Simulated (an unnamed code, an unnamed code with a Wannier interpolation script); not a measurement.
**SnS2 (1T monolayer): what limits a Wannier interpolation of GW**

How do the Wannier model and the GW settings move the interpolated bands of SnS2 (1T monolayer)?

Main program and level: unnamed code; maximally localised Wannier functions, PBE, plane waves, PAW.

## Step 1: The structure

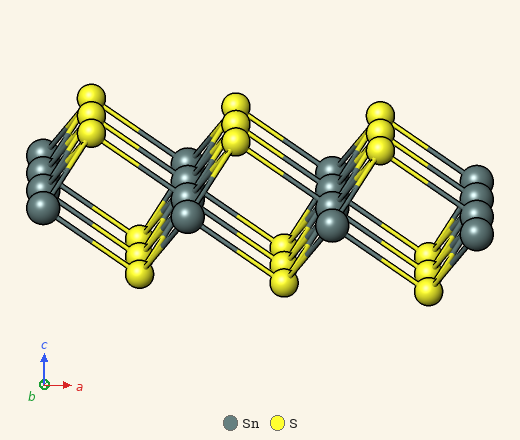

The starting structure, seen nearly edge on (tin teal, sulfur yellow). 3×3×1 cells are drawn. Some periodic images of atoms are drawn too.

The cell holds 3 atoms: 1 Sn and 2 S. Its edges and angles: a = 3.705 Å, b = 3.705 Å, c = 29.100 Å, α = 90.0°, β = 90.0°, γ = 120.0°. Vacuum lies along c.

The structure was relaxed with PBE. The structure was generated from a model, not taken from a measurement. The runs that relaxed it are not among those shown. The default PAW set here is soft_2. Its files were made with PBE. The Coulomb interaction is cut off across the vacuum.

## Step 2: Wannier model on 24×24×1

Localised functions give a small Hamiltonian that interpolates between mesh points at no cost.

Input file input.yaml:

```yaml
crystal:
  lattice:
    - [3.7045656243, 0.0, 0.0]
    - [-1.8522828121, 3.2082479406, 0.0]
    - [0.0, 0.0, 29.1]
  atoms:
    - { symbol: Sn, position: [0.0, 0.0, 0.5] }
    - { symbol: S, position: [0.3333333333, 0.6666666667, 0.550736403] }
    - { symbol: S, position: [0.6666666667, 0.3333333333, 0.449263597] }
  periodic: [true, true, false]
kpoints:
  mp_grid: { grid: [12, 12, 1] }
hamiltonian:
  xc: pbe
scf:
  occupations: { method: fixed }
  n_extra_bands: 169
output:
  wannier:
    kmesh: [24, 24, 1]
    projections: [{ species: S, l: p, shell: 3 }, { species: Sn, l: p, shell: 5 }]
    minimise: true
    write_hr: true
    seedname: w
    conv_tol: 1.0e-07
    max_iter: 4000
    disentanglement:
      window: [-11.13, 1.63]
      frozen_window: [-11.13, -2.26]
      conv_tol: 1.0e-08
```

The run is started by

```bash
dft run input.yaml --threads 12 --pin off --max-ram 27648MiB --backend cpu --events-out ev --progress --plain --runs-dir out
```

Numbers of over 12 decimals in the logs are rounded to 6 here.

Log:

```text
scf.n_extra_bands = 169 over 13 filled bands (N_el = 26.0): the run solves 182 bands
Engine: dft, x86_64-unknown-linux-gnu
Pseudopotentials: kind: paw
Pseudopotential: Sn, paw, valence charge 14, recommended cutoff 420 eV (normal), Sn.paw
Pseudopotential: S, paw, valence charge 6, recommended cutoff 420 eV (normal), S.paw
Functional definition: PBE
  parameter kappa = 0.804
  parameter beta = 0.066725
  exchange = pbe_x(kappa = kappa, mu = beta*pi^2/3)
  correlation = pbe_c(beta = beta)
Crystal: 3 atoms, lattice volume = 345.858 Å³
Basis set: ecut = 420 eV, 6793 PW (Γ)
Bands: 182, of which v1, the nominal top of the filled ones, is band 13 counted from 1 (12 counted from 0)
Symmetry: 12 space group operations
Space group: P-3m1 (ITA 164), of the structure as read, at distance tolerance 7.0e-5 Å
k-points: 19 of 144
Non-local potential: Sn, projectors of the file, l = 0: 2, l = 1: 2, l = 2: 2, l = 3: 2
Non-local potential: S, projectors of the file, l = 0: 2, l = 1: 2, l = 2: 2
PAW form: soft (Blöchl's): semilocal exchange-correlation on the pseudo side does not see the compensation charge
PAW one-centre angular grid: Sn, 590 points (default); XC on 64 Gauss nodes
PAW one-centre angular grid: S, 110 points (default); XC on 64 Gauss nodes
Initial density: superposition of atomic densities (neutral atoms: chi_scale 0, normalization atom), corrected by the library's trained network
Initial wavefunctions: pseudopotential atomic-orbital guess
Functional: x = pbe(κ = 0.804, μ = 0.219515), c = pbe(β = 0.066725)
SCF iter   1: F=—  HF=-7829.478849 eV  |F-HF|=—  |Δ(HF+E_count)|=         —  Δρ=7.39e-4  dr2=4.85e-3  ethr=1.77e-3  ⟨swp⟩=5.0  Hψ=12499  notcnv=0  defer=3156
preconditioner: auto → none  [insulator: Δε(μ)=1.566 eV  Ē_g=37.589 eV  n_scr=16 (ndim 8)  ℏωp=10.2 eV  f_vac=0.768  ε∞_Penn≈1.1]
SCF iter   2: F=—  HF=-7829.477458 eV  |F-HF|=—  |Δ(HF+E_count)|=   1.39e-3  Δρ=5.13e-4  dr2=2.44e-3  ethr=1.86e-5  ⟨swp⟩=2.9  Hψ=4194  notcnv=0  defer=3173
SCF iter   3: F=—  HF=-7829.477288 eV  |F-HF|=—  |Δ(HF+E_count)|=   1.70e-4  Δρ=2.17e-4  dr2=2.61e-4  ethr=9.37e-6  ⟨swp⟩=2.7  Hψ=546  notcnv=0  defer=3172
SCF iter   4: F=—  HF=-7829.477695 eV  |F-HF|=—  |Δ(HF+E_count)|=   4.07e-4  Δρ=9.07e-5  dr2=3.56e-5  ethr=1.00e-6  ⟨swp⟩=3.4  Hψ=690  notcnv=0  defer=3172
SCF iter   5: F=—  HF=-7829.477914 eV  |F-HF|=—  |Δ(HF+E_count)|=   2.19e-4  Δρ=2.11e-5  dr2=2.39e-6  ethr=1.37e-7  ⟨swp⟩=2.8  Hψ=1227  notcnv=0  defer=3172
SCF iter   6: F=-7829.477931 eV  HF=-7829.477931 eV  |F-HF|=6.15e-8  |Δ(HF+E_count)|=   1.72e-5  Δρ=2.46e-6  dr2=2.00e-8  ethr=3.85e-10  ⟨swp⟩=25.8  Hψ=54965  notcnv=0
SCF 1 converged in 6 iterations: F = -7829.477931 eV  dr2 = 2.00e-8
[...]
NSCF: frozen V_eff on 64 k-points
the Wannier pass solved 64 of the 576 points of its mesh, and has the states at the others by symmetry: states obtained by the crystal's operations at points that were solved too leave a residual of 6.68e-13 eV (read by the count's bands and the next), within 1.11e-5 eV
SCF converged after 6 iterations
Free energy (F): -7829.477931 eV
Harris-Foulkes:  -7829.477931 eV  (|F-HF|=6.15e-8)
Internal energy: -7829.477931 eV  (E = F + TS)
E sigma→0 (E₀):  -7829.477931 eV
Fermi energy:    -6.837181 eV
--- Per-component energies (eV) ---
  E_band       = -458.851591
  E_kinetic    = 399.056055
  E_local      = -31890.978063  (includes V_loc(G=0)·N_el)
  E_nonlocal   = 26.835849
  E_hartree    = 15824.401807
  E_xc         = -574.006457
  E_vxc        = -267.771661  (∫ρ·V_xc dr)
  E_paw        = -5343.128344  (= ΣΔE_a)
  E_vpaw       = -374.812107  (= ΣTr[D̂ρ^β])
  E_aug_tail   = 0.000003  (compensation charges beyond the density's cutoff)
  E_ewald      = 13728.341218
  E_smearing   = -0.000000  (= −TS)
  E_closure    = -0.000000  (closes the sum)
  Σ components = -7829.477931   (vs F -7829.477931, Δ=0.00e0)
--- Band table (eV; the first three rows and the last of 19) ---
  k-point 0: bands = [... 9 lower, -7.3083, -7.3083, -6.9399, -6.9399, -4.5276, -3.0479, -1.4395 (-1.4395°), -1.4395 (-1.4395°), ... 165 higher]
  k-point 1: bands = [... 9 lower, -7.5331, -7.5236, -7.2152, -6.8650, -4.2300, -2.6588, -1.5684 (-1.5684°), -1.2725 (-1.2725°), ... 165 higher]
  k-point 2: bands = [... 9 lower, -7.9438, -7.8557, -7.4436, -6.8372, -3.9861, -2.2053, -1.2226 (-1.2226°), -0.8719 (-0.8719°), ... 165 higher]
  k-point 18: bands = [... 9 lower, -10.2502, -9.8302, -7.3902, -7.3902, -4.1698, -0.6336, -0.6336, 0.6319, ... 165 higher]
  ° read free of the cell's end (the report's vacuum.weakly_bound_levels)
Wannier search: line search 1 of at most 4000: gauge-dependent spread (as the search counts it) 1.1236150 Å², largest recent change 9.7e-1 Å² and fall left 1.3e-4 Å² against conv_tol 1.0e-7 Å², 0 stops escaped
```

Elapsed: 42 s, on 12 threads of Intel Xeon 6975P-C (Granite Rapids), shared host; peak memory 12 GiB; 7.7 min of CPU time.

The column dr2 measures how far the density is from self-consistency, as an energy; F and HF (Harris–Foulkes) agree once it is small.

Numbers from this step:

| Property | Result |
| --- | --- |
| gauge-invariant spread | 26.35 Å² |
| diagonal spread | 0.06557 Å² |
| off-diagonal spread | 1.055 Å² |
| total spread | 27.47 Å² |
| least projectability | 0.2486 |
| localisation steps | 50 |
| disentanglement steps | 226 |
| r.m.s. interpolation error | 3.39e-5 eV |
| r.m.s. error near the gap | 3.79e-5 eV |

Near the gap the model misses directly solved bands by 0.0 meV r.m.s. and by 0 meV at most in the window tested. This tests the starting bands, not the corrections carried with them.

## Step 3: Wannier model on 12×12×1

Edit input.yaml of step 2 so:

```diff
@@ -19,3 +19,3 @@
   wannier:
-    kmesh: [24, 24, 1]
+    kmesh: [12, 12, 1]
     projections: [{ species: S, l: p, shell: 3 }, { species: Sn, l: p, shell: 5 }]
```

Log:

```text
[...]
Crystal: 3 atoms, lattice volume = 345.858 Å³
Basis set: ecut = 420 eV, 6793 PW (Γ)
Bands: 182, of which v1, the nominal top of the filled ones, is band 13 counted from 1 (12 counted from 0)
[... 1 set-up line as in the run before ...]
[...]
k-points: 19 of 144
[...]
SCF iter   1: F=—  HF=-7829.478849 eV  |F-HF|=—  |Δ(HF+E_count)|=         —  Δρ=7.39e-4  dr2=4.85e-3  ethr=1.77e-3  ⟨swp⟩=5.0  Hψ=12499  notcnv=0  defer=3156
[...]
SCF iter   6: F=-7829.477931 eV  HF=-7829.477931 eV  |F-HF|=6.15e-8  |Δ(HF+E_count)|=   1.72e-5  Δρ=2.46e-6  dr2=2.00e-8  ethr=3.85e-10  ⟨swp⟩=25.8  Hψ=54965  notcnv=0
SCF 1 converged in 6 iterations: F = -7829.477931 eV  dr2 = 2.00e-8
[...]
NSCF: frozen V_eff on 22 k-points
[...]
SCF converged after 6 iterations
Free energy (F): -7829.477931 eV
[...]
Internal energy: -7829.477931 eV  (E = F + TS)
E sigma→0 (E₀):  -7829.477931 eV
Fermi energy:    -6.837181 eV
[...]
--- Band table (eV; the first three rows and the last of 19) ---
  k-point 0: bands = [... 9 lower, -7.3083, -7.3083, -6.9399, -6.9399, -4.5276, -3.0479, -1.4395 (-1.4395°), -1.4395 (-1.4395°), ... 165 higher]
  k-point 1: bands = [... 9 lower, -7.5331, -7.5236, -7.2152, -6.8650, -4.2300, -2.6588, -1.5684 (-1.5684°), -1.2725 (-1.2725°), ... 165 higher]
  k-point 2: bands = [... 9 lower, -7.9438, -7.8557, -7.4436, -6.8372, -3.9861, -2.2053, -1.2226 (-1.2226°), -0.8719 (-0.8719°), ... 165 higher]
  k-point 18: bands = [... 9 lower, -10.2502, -9.8302, -7.3902, -7.3902, -4.1698, -0.6336, -0.6336, 0.6319, ... 165 higher]
  ° read free of the cell's end (the report's vacuum.weakly_bound_levels)
[...]
```

Wall time 16 s (12 threads); peak memory 3.7 GiB; 3 min of CPU time.

Numbers from this step:

* gauge-invariant spread: 25.72 Å²
* diagonal spread: 0.09118 Å²
* off-diagonal spread: 1.112 Å²
* total spread: 26.92 Å²
* least projectability: 0.2486
* localisation steps: 41
* disentanglement steps: 82
* r.m.s. interpolation error: 1.99e-4 eV
* r.m.s. error near the gap: 2.05e-4 eV

Near the gap the model misses directly solved bands by 0.2 meV r.m.s. and by 1 meV at most in the window tested. This tests the starting bands, not the corrections carried with them.

Frozen up to 4.58 eV; above it the model need not follow the bands. Electronic bands along the path, in eV, zero at the valence-band top; v1 is the highest filled band, c1 the lowest empty one:

```
point     v4     v3     v2     v1    c1    c2    c3    c4
    Γ  -0.47  -0.47  -0.11  -0.11  2.31  3.79  5.40  5.40
    M  -2.17  -1.90  -0.42  -0.23  1.58  4.79  6.45  6.64
    K  -3.42  -3.00  -0.56  -0.56  2.66  6.20  6.20  7.47
    Γ  -0.47  -0.47  -0.11  -0.11  2.31  3.79  5.40  5.40
```

The same for Kohn-Sham, solved directly:

| point | v4 | v3 | v2 | v1 | c1 | c2 | c3 | c4 |
| --- | --- | --- | --- | --- | --- | --- | --- | --- |
| Γ | -0.47 | -0.47 | -0.11 | -0.11 | 2.31 | 3.79 | 5.40 | 5.40 |
| M | -2.17 | -1.90 | -0.42 | -0.23 | 1.58 | 4.79 | 6.42 | 6.45 |
| K | -3.42 | -3.00 | -0.56 | -0.56 | 2.66 | 6.20 | 6.20 | 7.47 |
| Γ | -0.47 | -0.47 | -0.11 | -0.11 | 2.31 | 3.79 | 5.40 | 5.40 |

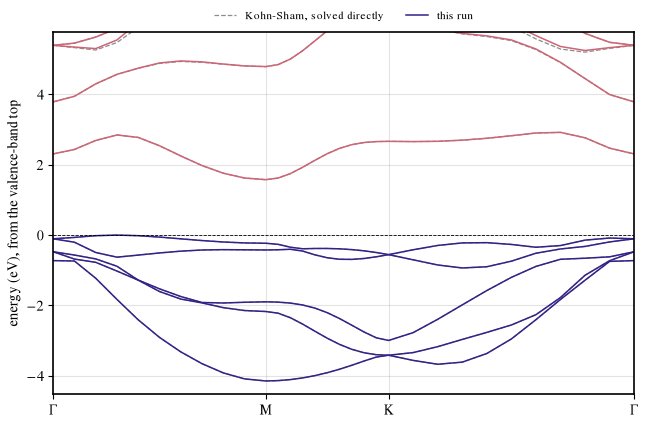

Electronic bands along the path; lines of filled and empty bands in two colours; dashed: Kohn-Sham, solved directly.

## Step 4: A faulty Wannier input

Edit input.yaml of step 3 so:

```diff
@@ -20,3 +20,3 @@
     kmesh: [12, 12, 1]
-    projections: [{ species: S, l: p, shell: 3 }, { species: Sn, l: p, shell: 5 }]
+    projections: [{ species: Sn, l: p, shell: 5 }]
     minimise: true
```

Log:

```text
scf.n_extra_bands = 169 over 13 filled bands (N_el = 26.0): the run solves 182 bands
[... 9 set-up lines as in the run before ...]
Crystal: 3 atoms, lattice volume = 345.858 Å³
Basis set: ecut = 420 eV, 6793 PW (Γ)
Bands: 182, of which v1, the nominal top of the filled ones, is band 13 counted from 1 (12 counted from 0)
[... 2 set-up lines as in the run before ...]
k-points: 19 of 144
[... 8 set-up lines as in the run before ...]
[...]
SCF converged after 6 iterations
Free energy (F): -7829.477931 eV
Harris-Foulkes:  -7829.477931 eV  (|F-HF|=6.15e-8)
Internal energy: -7829.477931 eV  (E = F + TS)
E sigma→0 (E₀):  -7829.477931 eV
Fermi energy:    -6.837181 eV
--- Per-component energies (eV) ---
  E_band       = -458.851591
  E_kinetic    = 399.056055
  E_local      = -31890.978063  (includes V_loc(G=0)·N_el)
  E_nonlocal   = 26.835849
  E_hartree    = 15824.401807
  E_xc         = -574.006457
  E_vxc        = -267.771661  (∫ρ·V_xc dr)
  E_paw        = -5343.128344  (= ΣΔE_a)
  E_vpaw       = -374.812107  (= ΣTr[D̂ρ^β])
  E_aug_tail   = 0.000003  (compensation charges beyond the density's cutoff)
  E_ewald      = 13728.341218
  E_smearing   = -0.000000  (= −TS)
  E_closure    = -0.000000  (closes the sum)
  Σ components = -7829.477931   (vs F -7829.477931, Δ=0.00e0)
--- Band table (eV; the first three rows and the last of 19) ---
  k-point 0: bands = [... 9 lower, -7.3083, -7.3083, -6.9399, -6.9399, -4.5276, -3.0479, -1.4395 (-1.4395°), -1.4395 (-1.4395°), ... 165 higher]
  k-point 1: bands = [... 9 lower, -7.5331, -7.5236, -7.2152, -6.8650, -4.2300, -2.6588, -1.5684 (-1.5684°), -1.2725 (-1.2725°), ... 165 higher]
  k-point 2: bands = [... 9 lower, -7.9438, -7.8557, -7.4436, -6.8372, -3.9861, -2.2053, -1.2226 (-1.2226°), -0.8719 (-0.8719°), ... 165 higher]
  k-point 18: bands = [... 9 lower, -10.2502, -9.8302, -7.3902, -7.3902, -4.1698, -0.6336, -0.6336, 0.6319, ... 165 higher]
  ° read free of the cell's end (the report's vacuum.weakly_bound_levels)
WARN: one of the run's output files is refused, and neither it nor the files that depend on it are written in full: <dir> frozen window holds 7 > num_wann = 3 bands at ik = 0 (ik counts from 0, the k-points of the .win, .mmn and .eig files from 1)
Error: <dir> frozen window holds 7 > num_wann = 3 bands at ik = 0 (ik counts from 0, the k-points of the .win, .mmn and .eig files from 1)
```

Wall time 16 s (12 threads); peak memory 3.7 GiB.

The run ended with an error after its SCF cycle had converged; no result of it is taken.

The program's message: “Error: <dir> frozen window holds 7 > num_wann = 3 bands at ik = 0 (ik counts from 0, the k-points of the .win, .mmn and .eig files from 1)”

The fault put into this input: trial orbitals that do not span the target bands.

## Step 5: G0W0: 12×12×1 mesh, 561 empty bands, screening to 80 eV

G0W0 replaces the xc potential by the self-energy, built once from these orbitals. Only a window of levels is corrected, while the sums run over the empty bands that the input names.

This step: G0W0 on PBE, plane waves, PAW.

input.yaml, the sections that differ from step 4:

```yaml
scf:
  occupations: { method: fixed }
gw:
  n_empty_bands: 561
  ecut_chi: 80.0
  qp_bands: [v5, c2]
  screening: { model: contour_deformation }
# crystal, kpoints, hamiltonian: as in step 4
# output: removed
```

Log:

```text
[...]
Crystal: 3 atoms, lattice volume = 345.858 Å³
Basis set: ecut = 420 eV, 6793 PW (Γ)
Bands: 17, of which v1, the nominal top of the filled ones, is band 13 counted from 1 (12 counted from 0)
[... 1 set-up line as in the run before ...]
[...]
k-points: 19 of 144
[...]
18    10    -10.2507   -17.2764     3.0904   -13.4329  0.6378   -10.8307   -11.0039  root ?
[...]
18    12     -7.3906   -17.6943     2.2285   -14.7554  0.7154    -8.1181    -8.1010  root
    18    13     -7.3906   -17.6943     2.2285   -14.7554  0.7154    -8.1181    -8.1010  root
    18    14     -4.1703   -11.1943    -3.2450   -15.2750  0.7474    -3.3173    -3.3345  root
    18    15     -0.6341    -7.7872    -4.0898   -12.6598  0.7830     0.1907     0.1487  root
[key lines of the parts left out:]
SCF converged after 7 iterations
Free energy (F): -7829.477931 eV
Fermi energy:    -6.837654 eV
```

Run time: 8.7 min. Hardware: 12 threads; peak memory 8.7 GiB.

The G0W0 gap on the mesh is 2.877 eV.

## Step 6: G0W0: 6×6×1 mesh, 561 empty bands, screening to 80 eV

Edit input.yaml of step 5 so:

```diff
@@ -11,3 +11,3 @@
 kpoints:
-  mp_grid: { grid: [12, 12, 1] }
+  mp_grid: { grid: [6, 6, 1] }
 hamiltonian:
```

Log:

```text
[...]
Crystal: 3 atoms, lattice volume = 345.858 Å³
Basis set: ecut = 420 eV, 6793 PW (Γ)
Bands: 17, of which v1, the nominal top of the filled ones, is band 13 counted from 1 (12 counted from 0)
[... 1 set-up line as in the run before ...]
[...]
k-points: 7 of 36
[...]
1     9     -8.8601   -17.2754     2.5508   -14.0917  0.6769    -9.5179    -9.4929  root
[...]
6    12     -7.3867   -17.6876     2.2431   -14.7547  0.7134    -8.0932    -8.0765  root
     6    13     -7.3867   -17.6876     2.2431   -14.7547  0.7134    -8.0932    -8.0765  root
     6    14     -4.1668   -11.1975    -3.2628   -15.2741  0.7452    -3.3361    -3.3529  root
     6    15     -0.6311    -7.7963    -4.1020   -12.6589  0.7683     0.1530     0.1295  root
[key lines of the parts left out:]
SCF converged after 6 iterations
Free energy (F): -7829.472472 eV
Fermi energy:    -6.833291 eV
```

It took 42 s on 12 threads; peak memory 5.5 GiB.

The G0W0 gap on the mesh is 2.846 eV.

## Step 7: G0W0: 12×12×1 mesh, 261 empty bands, screening to 48 eV, plasmon pole

input.yaml, the sections that differ from step 6:

```yaml
kpoints:
  mp_grid: { grid: [12, 12, 1] }
gw:
  n_empty_bands: 261
  ecut_chi: 48
  qp_bands: [v5, c2]
  screening: { model: godby_needs }
# crystal, hamiltonian, scf: as in step 6
```

Log:

```text
[...]
Crystal: 3 atoms, lattice volume = 345.858 Å³
Basis set: ecut = 420 eV, 6793 PW (Γ)
Bands: 17, of which v1, the nominal top of the filled ones, is band 13 counted from 1 (12 counted from 0)
[... 1 set-up line as in the run before ...]
[...]
k-points: 19 of 144
[...]
1     9     -7.8730   -17.5467     2.2416   -14.8163  0.7717    -8.3641    -8.3617  root
[...]
18    12     -7.3906   -17.6943     2.3889   -14.7554  0.7679    -7.9440    -7.9406  root
    18    13     -7.3906   -17.6943     2.3889   -14.7554  0.7679    -7.9440    -7.9406  root
    18    14     -4.1703   -11.1943    -2.8873   -15.2750  0.7885    -2.9659    -2.9769  root
    18    15     -0.6341    -7.7872    -3.8393   -12.6598  0.7939     0.4076     0.3992  root
[key lines of the parts left out:]
SCF converged after 7 iterations
Free energy (F): -7829.477931 eV
Fermi energy:    -6.837654 eV
```

It took 2.4 min on 12 threads; peak memory 3.6 GiB; 26 min of CPU time.

The G0W0 gap on the mesh is 2.918 eV.

## Step 8: Interpolated results

Times are wall times on 12 threads of Intel Xeon 6975P-C (Granite Rapids), shared host, good to a factor of about two.

| GW mesh | empty bands | cutoff (eV) | frequency | gap on mesh (eV) | gap over zone (eV) | direct gap (eV) | valence width (eV) | GW time |
| --- | --- | --- | --- | --- | --- | --- | --- | --- |
| 12×12×1 | 561 | 80 | contour deformation | 2.877 | 2.872 | 3.142 | 4.348 | 8.7 min |
| 6×6×1 | 561 | 80 | contour deformation | 2.846 | 2.842 | 3.110 | 4.389 | 42 s |
| 12×12×1 | 261 | 48 | plasmon pole | 2.918 | 2.913 | 3.210 | 4.564 | 2.4 min |

## Step 9: What came out

```yaml
12x12x1_mesh_561_empty_bands_screening_to_80_ev: 2.87 eV
6x6x1_mesh_561_empty_bands_screening_to_80_ev: 2.84 eV
12x12x1_mesh_261_empty_bands_screening_to_48_ev_plasmon_pole: 2.91 eV
```

**Reading.** The largest change, +0.04 eV in the gap over the zone, comes with 12×12×1 mesh, 261 empty bands, screening to 48 eV, plasmon pole. The first run is a reference, not a converged one, and where a row moves several settings no single cause can be named. Rows on another GW mesh add that mesh's corrections to the bands of the one model. Coarser Wannier mesh (12×12×1): the miss near the gap goes from under 1 (the model on 24×24×1) to under 1 meV and the total spread from 27.5 to 26.9 Å². With 6×6×1 mesh, 561 empty bands, screening to 80 eV the gap over the zone moves by −0.03 eV and that on the mesh by −0.03 eV. With 12×12×1 mesh, 261 empty bands, screening to 48 eV, plasmon pole the gap over the zone moves by +0.04 eV and that on the mesh by +0.04 eV. Gaps over the zone and on the mesh differ where an edge lies off the mesh, or where a GW run starts from another density: the starting gap over the zone is 1.576 eV, on the GW meshes it is 1.578 eV and 1.577 eV. The many-body steps are scalar-relativistic: spin-orbit coupling is not in them.

[Paths, hosts, dates, memory and timing lines, banners, echoed tables and standing remarks are left out of the program output.]

[Logs are printed without paths, hosts, clocks, repeated set-up lines and the standing remarks that a program may print on its own settings, such as how far it seeks lower states.]

[Runs of the session that timed out or met a known fault of the program may be left out.]

[Hosts, paths, dates, database ids (printed as entryN), source tags and the programs' standing remarks are cut or masked in the printed files.]
